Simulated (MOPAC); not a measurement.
**CH7AlBFSi (SMILES F[CH]([AlH2])B[SiH3]): levels of theory compared**

Aim: a comparison of 3 runs (PM3, PM6, PM7) of CH7AlBFSi. 

Program for the calculation: MOPAC 23.2.5.

## 1. The system as given

CH7AlBFSi has 12 atoms, charge 0, and is taken as a singlet. SMILES: `F[CH]([AlH2])B[SiH3]`. The shape comes from a force field and isn't a relaxed structure. This is one conformer, not always the lowest.

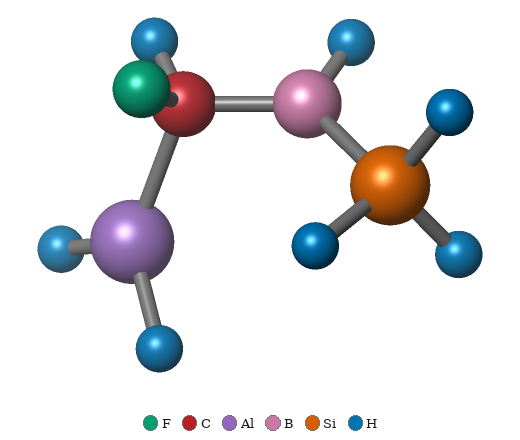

The structure, seen from a chosen angle (fluorine teal, carbon red, aluminium purple, boron pink, silicon orange, hydrogen blue).

## 2. Energy and forces at PM3 (run 1)

job.mop

```
DISP BONDS GRADIENTS 1SCF PM3 AUX(PRECISION=6) T=10M THREADS=1
CH7AlBFSi gradient

F      0.758900 +1     0.848700 +1     1.701400 +1
C     -0.349900 +1     0.121000 +1     1.240500 +1
Al     0.180900 +1    -1.787400 +1     1.107500 +1
B     -0.772500 +1     0.672300 +1    -0.173800 +1
Si     0.392200 +1     0.940600 +1    -1.663500 +1
H     -1.180000 +1     0.206400 +1     1.969100 +1
H      1.425700 +1    -2.204300 +1     0.140200 +1
H     -0.511700 +1    -2.882300 +1     1.970600 +1
H     -1.979500 +1     0.965400 +1    -0.272000 +1
H      0.382900 +1     2.370100 +1    -1.999600 +1
H     -0.034900 +1     0.128900 +1    -2.772900 +1
H      1.764900 +1     0.565400 +1    -1.213500 +1
```

Command:

```sh
mopac job.mop
```

job.out:

```text
MOPAC v23.2.5
PM3 CALCULATION RESULTS
[...]
           Empirical Formula: C H7 F Al B Si  =    12 atoms
      MOLECULAR POINT GROUP   :   C1
[...]
     SCF FIELD WAS ACHIEVED
[...]
                              SUM =         63.69747 KCAL/MOL = FINAL HEAT OF FORMATION
          TOTAL ENERGY            =       -880.25074 EV
          ELECTRONIC ENERGY       =      -2523.00522 EV
          CORE-CORE REPULSION     =       1642.75448 EV
          COSMO AREA              =        156.12 SQUARE ANGSTROMS
          COSMO VOLUME            =        158.58 CUBIC ANGSTROMS
          GRADIENT NORM           =        130.18624          =       37.58153 PER ATOM
          IONIZATION POTENTIAL    =          9.973871 EV
          HOMO LUMO ENERGIES (EV) =         -9.974 -2.349
          NO. OF FILLED LEVELS    =         14
          MOLECULAR WEIGHT        =        103.9417         POINT GROUP:  C1
[...]
                             CARTESIAN COORDINATES
   1    F        0.758900000     0.848700000     1.701400000
   2    C       -0.349900000     0.121000000     1.240500000
   3   Al        0.180900000    -1.787400000     1.107500000
   4    B       -0.772500000     0.672300000    -0.173800000
   5   Si        0.392200000     0.940600000    -1.663500000
   6    H       -1.180000000     0.206400000     1.969100000
   7    H        1.425700000    -2.204300000     0.140200000
   8    H       -0.511700000    -2.882300000     1.970600000
   9    H       -1.979500000     0.965400000    -0.272000000
  10    H        0.382900000     2.370100000    -1.999600000
  11    H       -0.034900000     0.128900000    -2.772900000
  12    H        1.764900000     0.565400000    -1.213500000
[...]
              NET ATOMIC CHARGES AND DIPOLE CONTRIBUTIONS
  ATOM NO.   TYPE          CHARGE      No. of ELECS.   s-Pop       p-Pop
    1          F          -0.135896        7.1359     1.78831     5.34758
    2          C          -0.242448        4.2424     1.20558     3.03687
    3         Al           0.594832        2.4052     0.61592     1.78925
    4          B          -0.168005        3.1680     1.11259     2.05541
    5         Si           0.428216        3.5718     0.89640     2.67538
    6          H           0.083682        0.9163     0.91632
    7          H          -0.147974        1.1480     1.14797
    8          H          -0.169725        1.1697     1.16972
    9          H          -0.014799        1.0148     1.01480
   10          H          -0.069775        1.0698     1.06978
   11          H          -0.079631        1.0796     1.07963
   12          H          -0.078479        1.0785     1.07848
 DIPOLE           X         Y         Z       TOTAL
 POINT-CHG.     0.149    -1.536    -1.379     2.069
 HYBRID        -0.712     0.458     0.691     1.093
 SUM           -0.563    -1.077    -0.689     1.397
[...]
 * JOB ENDED NORMALLY *
[...]
```

It took 0.04 s on 1 thread of Arm Neoverse N1, shared host.

## 3. Energy and gradient at PM6 (run 2)

calc.mop

```
PM6 1SCF BONDS GRADIENTS DISP AUX(PRECISION=6) THREADS=1
CH7AlBFSi, PM6

F      0.758900 1     0.848700 1     1.701400 1
C     -0.349900 1     0.121000 1     1.240500 1
Al     0.180900 1    -1.787400 1     1.107500 1
B     -0.772500 1     0.672300 1    -0.173800 1
Si     0.392200 1     0.940600 1    -1.663500 1
H     -1.180000 1     0.206400 1     1.969100 1
H      1.425700 1    -2.204300 1     0.140200 1
H     -0.511700 1    -2.882300 1     1.970600 1
H     -1.979500 1     0.965400 1    -0.272000 1
H      0.382900 1     2.370100 1    -1.999600 1
H     -0.034900 1     0.128900 1    -2.772900 1
H      1.764900 1     0.565400 1    -1.213500 1
```

Command:

```sh
mopac calc.mop
```

calc.out:

```text
MOPAC v23.2.5
PM6 CALCULATION RESULTS
[...]
           Empirical Formula: C H7 F Al B Si  =    12 atoms
      MOLECULAR POINT GROUP   :   C1
[...]
     SCF FIELD WAS ACHIEVED
[...]
                              SUM =         59.82307 KCAL/MOL = FINAL HEAT OF FORMATION
          TOTAL ENERGY            =       -863.59757 EV
          ELECTRONIC ENERGY       =      -2521.59864 EV
          CORE-CORE REPULSION     =       1658.00107 EV
          COSMO AREA              =        156.12 SQUARE ANGSTROMS
          COSMO VOLUME            =        158.58 CUBIC ANGSTROMS
          GRADIENT NORM           =        122.54171          =       35.37475 PER ATOM
          IONIZATION POTENTIAL    =          9.137305 EV
          HOMO LUMO ENERGIES (EV) =         -9.137 -1.058
          NO. OF FILLED LEVELS    =         14
          MOLECULAR WEIGHT        =        103.9417         POINT GROUP:  C1
[...]
                             CARTESIAN COORDINATES
   1    F        0.758900000     0.848700000     1.701400000
   2    C       -0.349900000     0.121000000     1.240500000
   3   Al        0.180900000    -1.787400000     1.107500000
   4    B       -0.772500000     0.672300000    -0.173800000
   5   Si        0.392200000     0.940600000    -1.663500000
   6    H       -1.180000000     0.206400000     1.969100000
   7    H        1.425700000    -2.204300000     0.140200000
   8    H       -0.511700000    -2.882300000     1.970600000
   9    H       -1.979500000     0.965400000    -0.272000000
  10    H        0.382900000     2.370100000    -1.999600000
  11    H       -0.034900000     0.128900000    -2.772900000
  12    H        1.764900000     0.565400000    -1.213500000
[...]
              NET ATOMIC CHARGES AND DIPOLE CONTRIBUTIONS
  ATOM NO.   TYPE          CHARGE      No. of ELECS.   s-Pop       p-Pop       d-Pop
    1          F          -0.163856        7.1639     1.97498     5.18888
    2          C          -0.295074        4.2951     1.17218     3.12290
    3         Al           0.409126        2.5909     1.08053     1.47993     0.03041
    4          B          -0.085265        3.0853     1.18006     1.90521
    5         Si           0.144339        3.8557     1.23989     2.10871     0.50706
    6          H           0.143038        0.8570     0.85696
    7          H          -0.077910        1.0779     1.07791
    8          H          -0.077899        1.0779     1.07790
    9          H           0.042800        0.9572     0.95720
   10          H          -0.011549        1.0115     1.01155
   11          H          -0.017311        1.0173     1.01731
   12          H          -0.010440        1.0104     1.01044
 DIPOLE           X         Y         Z       TOTAL
 POINT-CHG.    -0.824    -1.902    -1.093     2.344
 HYBRID        -0.316     0.437     0.716     0.896
 SUM           -1.140    -1.465    -0.378     1.894
[...]
 * JOB ENDED NORMALLY *
[...]
```

It took 0.04 s on 1 thread of Arm Neoverse N1, shared host.

## 4. Energy and forces at PM7 (run 3)

job.mop

```
PM7 1SCF DISP GRADIENTS BONDS AUX(PRECISION=9) THREADS=1
CH7AlBFSi, PM7

F 0.758900 1 0.848700 1 1.701400 1
C -0.349900 1 0.121000 1 1.240500 1
Al 0.180900 1 -1.787400 1 1.107500 1
B -0.772500 1 0.672300 1 -0.173800 1
Si 0.392200 1 0.940600 1 -1.663500 1
H -1.180000 1 0.206400 1 1.969100 1
H 1.425700 1 -2.204300 1 0.140200 1
H -0.511700 1 -2.882300 1 1.970600 1
H -1.979500 1 0.965400 1 -0.272000 1
H 0.382900 1 2.370100 1 -1.999600 1
H -0.034900 1 0.128900 1 -2.772900 1
H 1.764900 1 0.565400 1 -1.213500 1
```

Command:

```sh
mopac job.mop
```

job.out:

```text
MOPAC v23.2.5
PM7 CALCULATION RESULTS
[...]
           Empirical Formula: C H7 F Al B Si  =    12 atoms
      MOLECULAR POINT GROUP   :   C1
[...]
     SCF FIELD WAS ACHIEVED
[...]
                              SUM =         27.47557 KCAL/MOL = FINAL HEAT OF FORMATION
          TOTAL ENERGY            =       -902.69133 EV
          ELECTRONIC ENERGY       =      -2611.86524 EV
          CORE-CORE REPULSION     =       1709.17392 EV
          COSMO AREA              =        156.12 SQUARE ANGSTROMS
          COSMO VOLUME            =        158.58 CUBIC ANGSTROMS
          GRADIENT NORM           =        150.74825          =       43.51727 PER ATOM
          IONIZATION POTENTIAL    =         10.379174 EV
          HOMO LUMO ENERGIES (EV) =        -10.379 -1.749
          NO. OF FILLED LEVELS    =         14
          MOLECULAR WEIGHT        =        103.9417         POINT GROUP:  C1
[...]
                             CARTESIAN COORDINATES
   1    F        0.758900000     0.848700000     1.701400000
   2    C       -0.349900000     0.121000000     1.240500000
   3   Al        0.180900000    -1.787400000     1.107500000
   4    B       -0.772500000     0.672300000    -0.173800000
   5   Si        0.392200000     0.940600000    -1.663500000
   6    H       -1.180000000     0.206400000     1.969100000
   7    H        1.425700000    -2.204300000     0.140200000
   8    H       -0.511700000    -2.882300000     1.970600000
   9    H       -1.979500000     0.965400000    -0.272000000
  10    H        0.382900000     2.370100000    -1.999600000
  11    H       -0.034900000     0.128900000    -2.772900000
  12    H        1.764900000     0.565400000    -1.213500000
[...]
              NET ATOMIC CHARGES AND DIPOLE CONTRIBUTIONS
  ATOM NO.   TYPE          CHARGE      No. of ELECS.   s-Pop       p-Pop       d-Pop
    1          F          -0.125644        7.1256     1.97338     5.15227
    2          C          -0.435684        4.4357     1.10547     3.33021
    3         Al           0.545678        2.4543     0.43425     1.33006     0.69001
    4          B           0.026504        2.9735     0.75483     2.21866
    5         Si          -0.043132        4.0431     0.90961     3.03239     0.10113
    6          H           0.185984        0.8140     0.81402
    7          H          -0.136217        1.1362     1.13622
    8          H          -0.157305        1.1573     1.15730
    9          H           0.067441        0.9326     0.93256
   10          H           0.022734        0.9773     0.97727
   11          H           0.012625        0.9874     0.98738
   12          H           0.037015        0.9630     0.96298
 DIPOLE           X         Y         Z       TOTAL
 POINT-CHG.    -1.319    -1.075    -0.909     1.930
 HYBRID        -0.693     1.415     0.726     1.735
 SUM           -2.012     0.340    -0.184     2.049
[...]
 * JOB ENDED NORMALLY *
[...]
```

It took 0.06 s on 1 thread of Arm Neoverse N1, shared host.

## 5. Overview of the runs

```csv
run,level,heat of formation (kcal/mol),dipole moment (D),HOMO energy (eV),LUMO energy (eV),wall time
1,PM3,63.70,1.40,-9.97,-2.35,0.04 s
2,PM6,59.82,1.89,-9.14,-1.06,0.04 s
3,PM7,27.48,2.05,-10.38,-1.75,0.06 s
```

## 6. Outcome

```
                                        quantity          value
                             run 3: total energy   -33.17329 Eh
                            run 3: dipole moment         2.05 D
                              run 3: HOMO energy      -10.38 eV
                              run 3: LUMO energy       -1.75 eV
                            run 3: HOMO–LUMO gap        8.63 eV
                        run 3: dispersion energy   -1.91 kJ/mol
run 3: heat of formation at this unrelaxed shape  27.5 kcal/mol
                 run 3: largest force on an atom     4.444 eV/Å
```

What this shows: The dipole moment runs from 1.40 D (PM3) to 2.05 D (PM7). The HOMO–LUMO gap runs from 7.62 eV (PM3) to 8.63 eV (PM7). All runs together took 0.14 s, the longest 0.06 s.
